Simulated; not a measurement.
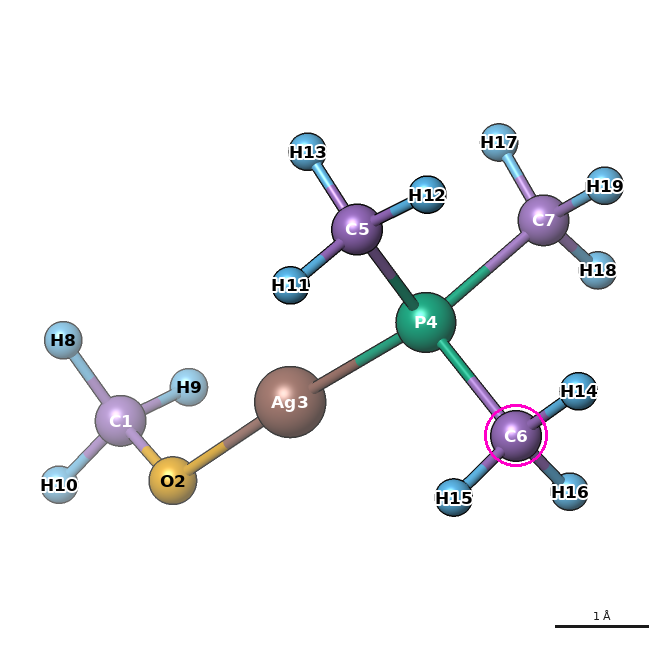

Orthographic view. Distant atoms are faded towards the background colour. Charge 0, singlet. The computed structure is the end point of a PBE0-D4/def2-TZVP optimisation. No frequency run is at hand to confirm it as a minimum.

Question: Name the neighbours of the circled atom.

Answer: The circled atom is C6; it is bonded to P4, H14, H15, H16.

Question: What is the shortest path along bonds from the circled atom to H13?

Answer: C6–P4–C5–H13, 3 bonds; through space the two are 3.81 Å apart.

Question: Of C6 and H14, which is nearer the viewer?

Answer: H14; the bond to C6 points away from the viewer, so it looks shorter than its 1.09 Å.

Cost: the PBE0-D4/def2-TZVP relaxation behind this took 29 s of wall time on one NVIDIA H100 GPU, with 4 threads of AMD EPYC 7R13. Shared host and GPU; development build.
